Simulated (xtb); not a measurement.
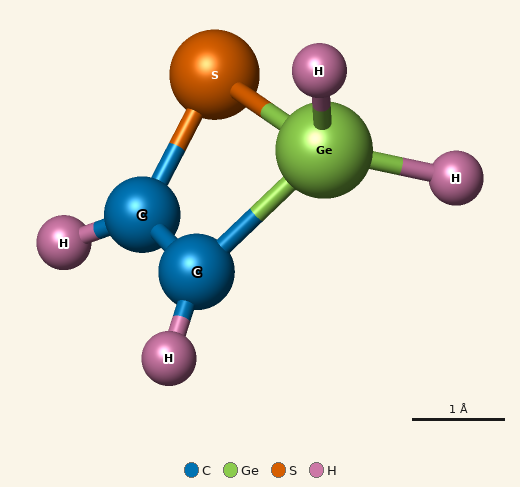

Fig. 1: The input geometry (ball-and-stick view, seen at a tilt). Sticks mark near contacts. Bond lengths as drawn: C–C 1.34 Å, C–Ge 1.95 Å, C–H 1.08 Å, C–S 1.76 Å, Ge–H 1.51 Å and Ge–S 2.26 Å.

Energy and gradient calculation, with input and output: C$_{2}$H$_{4}$GeS

The run: energy and gradient calculation of C$_{2}$H$_{4}$GeS, SMILES C1=[CH][GeH2][S]1. Method and program: GFN1-xTB (xtb 6.7.1).

The geometry was optimised with GFN2-xTB.

**The input (geom.xyz)**
```
8

C     -0.68093000     0.95757000    -0.57561000
C      0.03259000     0.78774000     0.54204000
Ge     0.54565000    -1.07147000     0.22447000
S     -0.71236000    -0.49970000    -1.56983000
H     -1.20899000     1.83215000    -0.91844000
H      0.19355000     1.53270000     1.30241000
H      1.97826000    -1.41607000    -0.12139000
H     -0.05548000    -2.18001000     1.06054000
```

Machine: 1 thread of Intel Xeon (Sapphire Rapids), 16 GiB of memory available, shared host.

Launch command:
```bash
xtb geom.xyz --grad --gfn 1 --json > out.txt
```

**Output**
```
* xtb version 6.7.1
   ID    Z sym.   atoms
    1    6 C      1, 2
    2   32 Ge     3
    3   16 S      4
    4    1 H      5-8

           -------------------------------------------------
          |                Calculation Setup                |
           -------------------------------------------------

          program call               : xtb geom.xyz --grad --gfn 1 --json
          coordinate file            : geom.xyz
          omp threads                :                     1

molecular fragmentation (1/2 indicates fragments):
11112112
# atoms in fragment 1/2:     6     2
 fragment masses (1/2) :      130.73        2.02
CMA distance (Bohr)    :   1.656
constraining FC (au)   :  0.0500

           -------------------------------------------------
          |                 G F N 1 - x T B                 |
           -------------------------------------------------

      * Hamiltonian:
        H0-scaling (s, p, d)           1.850000    2.250000    2.000000
        zeta-weighting                 0.000000
      * Dispersion:
        s8                             2.400000
        a1                             0.630000
        a2                             5.000000
        s9                             0.000000
      * Repulsion:
        kExp                           1.500000
        rExp                           1.000000
      * Coulomb:
        alpha                          2.000000
        third order                    atomic
        anisotropic                    false
      * Halogen bond correction:
        rad-scale                      1.300000
        damping                        0.440000

          ...................................................
          :                      SETUP                      :
          :.................................................:
          :  # basis functions                  36          :
          :  # atomic orbitals                  34          :
          :  # shells                           18          :
          :  # electrons                        22          :
          :  # halogen bonds                     0          :
          :  max. iterations                   250          :
          :  Hamiltonian                  GFN1-xTB          :
          :  restarted?                      false          :
          :  GBSA solvation                  false          :
          :  PC potential                    false          :
          :  electronic temp.          300.0000000     K    :
          :  accuracy                    1.0000000          :
          :  -> integral cutoff          0.2500000E+02      :
          :  -> integral neglect         0.1000000E-07      :
          :  -> SCF convergence          0.1000000E-05 Eh   :
          :  -> wf. convergence          0.2000000E-04 e    :
          :  Broyden damping             0.4000000          :
          :  net charge                          0          :
          :  unpaired electrons                  0          :
          ...................................................

 iter      E             dE          RMSdq      gap      omega  full diag
   1    -11.7930916 -0.117931E+02  0.732E+00    4.16       0.0  T
   2    -11.8265827 -0.334911E-01  0.424E+00    3.92       1.0  T
   3    -11.7566772  0.699054E-01  0.231E+00    4.11       1.0  T
   4    -11.8290009 -0.723237E-01  0.747E-01    3.92       1.0  T
   5    -11.8371778 -0.817685E-02  0.253E-01    4.00       1.0  T
   6    -11.8381351 -0.957263E-03  0.362E-02    3.97       1.0  T
   7    -11.8381449 -0.982585E-05  0.133E-02    3.97       2.7  T
   8    -11.8381448  0.128123E-06  0.642E-03    3.97       5.5  T
   9    -11.8381435  0.123937E-05  0.967E-03    3.97       3.7  T
  10    -11.8381453 -0.175290E-05  0.358E-04    3.97      98.6  T
  11    -11.8381453 -0.191390E-08  0.128E-04    3.97     275.7  T
  12    -11.8381453 -0.291656E-09  0.231E-06    3.97   15275.2  T

   *** convergence criteria satisfied after 12 iterations ***

         #    Occupation            Energy/Eh            Energy/eV
      -------------------------------------------------------------
         1        2.0000           -0.8658473             -23.5609
       ...           ...                  ...                  ...
         5        2.0000           -0.5500305             -14.9671
         6        2.0000           -0.5048072             -13.7365
         7        2.0000           -0.4948465             -13.4655
         8        2.0000           -0.4683264             -12.7438
         9        2.0000           -0.4488466             -12.2137
        10        2.0000           -0.4344122             -11.8210
        11        2.0000           -0.4088731             -11.1260 (HOMO)
        12                         -0.2628933              -7.1537 (LUMO)
        13                         -0.2153805              -5.8608
        14                         -0.1990032              -5.4152
        15                         -0.1751942              -4.7673
        16                         -0.1534835              -4.1765
       ...                                ...                  ...
        34                          0.6465832              17.5944
      -------------------------------------------------------------
                  HL-Gap            0.1459797 Eh            3.9723 eV
             Fermi-level           -0.3358832 Eh           -9.1398 eV

 SCC (total)                   0 d,  0 h,  0 min,  0.008 sec
 SCC setup                      ...        0 min,  0.000 sec (  1.083%)
 Dispersion                     ...        0 min,  0.000 sec (  0.485%)
 classical contributions        ...        0 min,  0.000 sec (  0.208%)
 integral evaluation            ...        0 min,  0.002 sec ( 24.765%)
 iterations                     ...        0 min,  0.002 sec ( 32.192%)
 molecular gradient             ...        0 min,  0.003 sec ( 39.980%)
 printout                       ...        0 min,  0.000 sec (  1.163%)

         :::::::::::::::::::::::::::::::::::::::::::::::::::::
         ::                     SUMMARY                     ::
         :::::::::::::::::::::::::::::::::::::::::::::::::::::
         :: total energy             -11.722805612945 Eh    ::
         :: gradient norm              0.023926929198 Eh/a0 ::
         :: HOMO-LUMO gap              3.972310641287 eV    ::
         ::.................................................::
         :: SCC energy               -11.838145271710 Eh    ::
         :: -> electrostatic           0.013691896512 Eh    ::
         :: repulsion energy           0.118242649760 Eh    ::
         :: dispersion energy         -0.002902990995 Eh    ::
         :: halogen bond corr.         0.000000000000 Eh    ::
         :: add. restraining           0.000000000000 Eh    ::
         :: total charge              -0.000000000000 e     ::
         :::::::::::::::::::::::::::::::::::::::::::::::::::::

           -------------------------------------------------
          |                Property Printout                |
           -------------------------------------------------

    * Orbital Energies and Occupations

         #    Occupation            Energy/Eh            Energy/eV
      -------------------------------------------------------------
         1        2.0000           -0.8658473             -23.5609
         2        2.0000           -0.6509436             -17.7131
         3        2.0000           -0.6268736             -17.0581
         4        2.0000           -0.5833217             -15.8730
         5        2.0000           -0.5500305             -14.9671
         6        2.0000           -0.5048072             -13.7365
         7        2.0000           -0.4948465             -13.4655
         8        2.0000           -0.4683264             -12.7438
         9        2.0000           -0.4488466             -12.2137
        10        2.0000           -0.4344122             -11.8210
        11        2.0000           -0.4088731             -11.1260 (HOMO)
        12                         -0.2628933              -7.1537 (LUMO)
        13                         -0.2153805              -5.8608
        14                         -0.1990032              -5.4152
        15                         -0.1751942              -4.7673
        16                         -0.1534835              -4.1765
        17                         -0.1407934              -3.8312
        18                         -0.1259013              -3.4259
        19                         -0.1037005              -2.8218
        20                         -0.0855375              -2.3276
        21                         -0.0757958              -2.0625
        22                         -0.0738368              -2.0092
       ...                                ...                  ...
        34                          0.6465832              17.5944
      -------------------------------------------------------------
                  HL-Gap            0.1459797 Eh            3.9723 eV
             Fermi-level           -0.3358832 Eh           -9.1398 eV

  Mulliken/CM5 charges         n(s)   n(p)   n(d)
     1C     0.07539  0.03797   1.083  2.842  0.000
     2C    -0.15398 -0.19474   1.113  3.041  0.000
     3Ge    0.19316  0.05274   1.380  1.963  0.464
     4S    -0.11842 -0.13906   1.940  4.186 -0.008
     5H     0.03269  0.08950   0.967  0.000  0.000
     6H     0.04724  0.10267   0.953  0.000  0.000
     7H    -0.03810  0.02537   1.038  0.000  0.000
     8H    -0.03799  0.02556   1.038  0.000  0.000

Wiberg/Mayer (AO) data.
largest (>0.10) Wiberg bond orders for each atom

 ---------------------------------------------------------------------------
     #   Z sym  total        # sym  WBO       # sym  WBO       # sym  WBO
 ---------------------------------------------------------------------------
     1   6 C    3.971 --     2 C    1.819     4 S    1.035     5 H    0.978
                             3 Ge   0.125
     2   6 C    3.972 --     1 C    1.819     3 Ge   1.025     6 H    0.956
     3  32 Ge   4.213 --     4 S    1.218     2 C    1.025     7 H    0.904
                             8 H    0.904     1 C    0.125
     4  16 S    2.421 --     3 Ge   1.218     1 C    1.035
     5   1 H    1.008 --     1 C    0.978
     6   1 H    1.001 --     2 C    0.956
     7   1 H    1.000 --     3 Ge   0.904
     8   1 H    1.000 --     3 Ge   0.904
 ---------------------------------------------------------------------------

Topologies differ in total number of bonds
Writing topology from bond orders to xtbtopo.mol

 dipole moment from electron density (au)
     X       Y       Z
   0.1005   0.3070   0.3737  total (Debye):    1.255

           -------------------------------------------------
          | TOTAL ENERGY              -11.722805612945 Eh   |
          | GRADIENT NORM               0.023926929198 Eh/α |
          | HOMO-LUMO GAP               3.972310641287 eV   |
           -------------------------------------------------

------------------------------------------------------------------------
------------------------------------------------------------------------
 total:
 *  cpu-time:     0 d,  0 h,  0 min,  0.014 sec
 * ratio c/w:     1.000 speedup
 SCF:
 *  cpu-time:     0 d,  0 h,  0 min,  0.008 sec
 * ratio c/w:     1.000 speedup
```

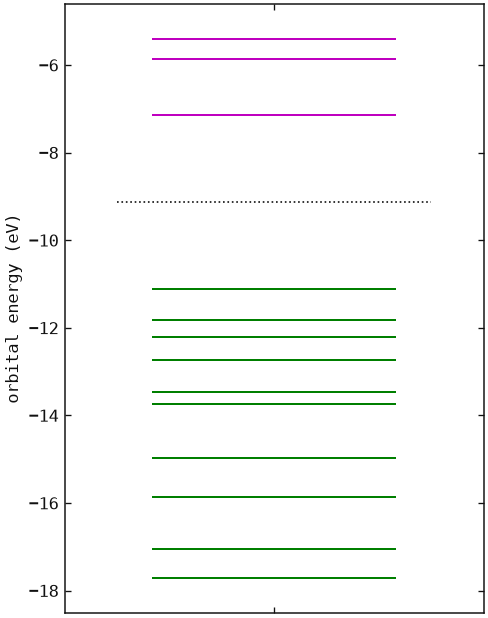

Fig. 2: Orbital energies near the frontier; the dotted line parts filled from empty levels, and levels within 0.02 eV of each other stand side by side. Highest filled −11.13 eV, lowest empty −7.15 eV, 3.98 eV apart.

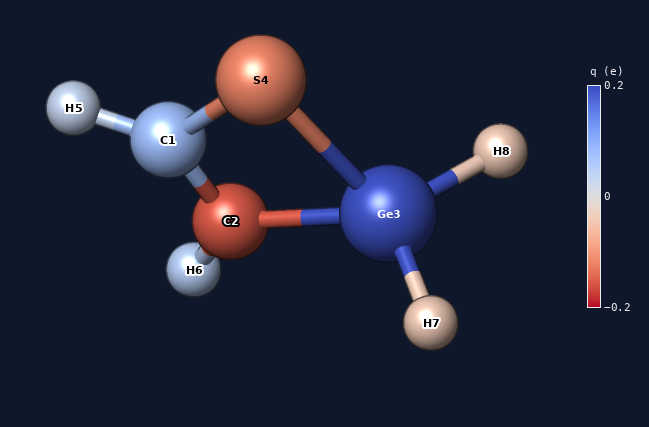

Fig. 3: Mulliken charges, as the colour of each atom (ball-and-stick view, seen at a tilt; atoms are numbered from 1 in the order of the input). By element: C −0.15 to +0.08, Ge +0.19, S −0.12 and H −0.04 to +0.05 e.

**Results in brief**

```tsv
quantity	value
outcome	converged
electrons treated	22
total energy	−11.722806 hartree
dispersion energy	−0.002903 hartree
basis functions	36
largest force	0.642 eV/Å
HOMO	−11.13 eV
LUMO	−7.15 eV
dipole moment	1.26 D
peak memory	0.068 GiB
```
